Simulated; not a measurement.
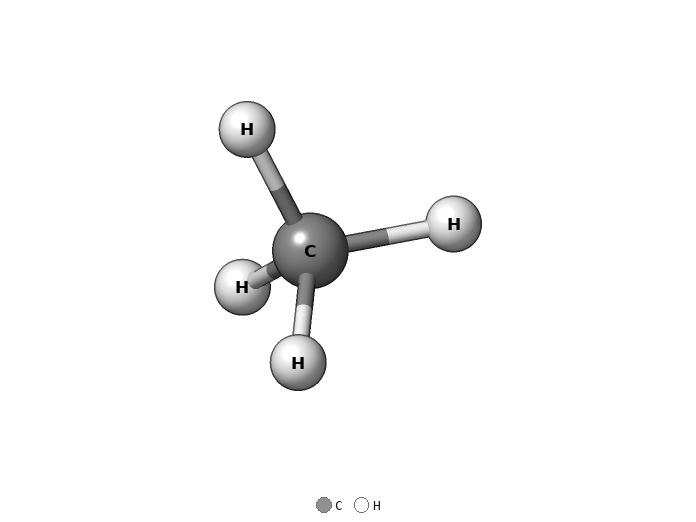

Harmonic vibrations computed with RKS PBE0-D4/def2-TZVP at a stationary point of the same level.

Minimum or transition state?

A minimum: no imaginary frequency, and the lowest mode lies at 1326 cm⁻¹.

List the wavenumbers.

9 modes: 1326, 1327, 1327, 1551, 1551, 3046, 3167, 3167, 3167 cm⁻¹.

Cost: the PBE0-D4/def2-TZVP vibrational analysis behind this (5 atoms in its input) took 1.6 s of wall time on 8 threads of Arm Neoverse V1. The host was shared with other jobs. The program was a development build.
